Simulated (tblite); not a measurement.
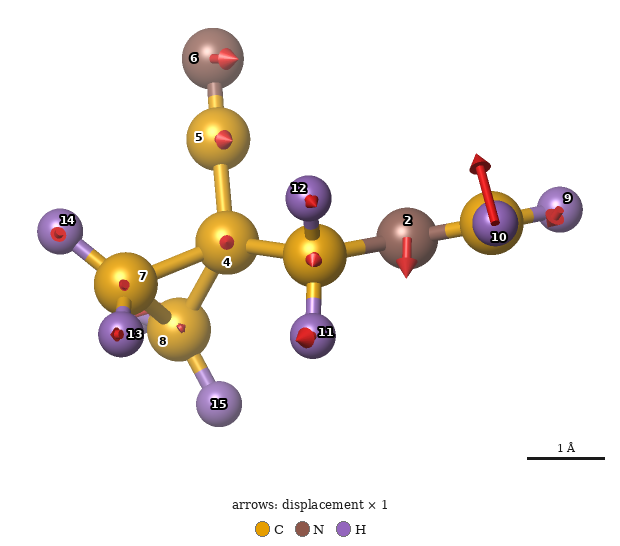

This is a relaxation of C6H8N2. The starting structure is drawn; red arrows show the displacements, at their true length. The two geometries are superimposed by the best rigid fit.

A ball-and-stick model, seen at a tilt.

Level of theory: GFN2-xTB geometry optimisation, gas phase in tblite. 

Q: Atoms of which element are displaced furthest, and by how much?

A: Hydrogen: up to 1.15 Å, against 0.57 Å for nitrogen.

Q: What did the optimiser do to the structure, and how much energy did it gain?

A: Over 68 geometry steps the energy falls by 13.4 kcal/mol. The atom that moves furthest after the best rigid fit is an H atom (1.15 Å). By element the largest moves are H 1.15 Å, N 0.57 Å, C 0.33 Å. Among the contacts that change: C–C 1.489 → 1.423 Å, C–H 1.130 → 1.079 Å, C–N 1.296 → 1.250 Å, C–C 1.480 → 1.511 Å. Among the angles between lasting bonds that change: C–C–H 111.0° → 118.5°, C–C–C 114.4° → 119.9°, H–C–H 118.8° → 114.2°. Groups turn about C–N by about 50°.
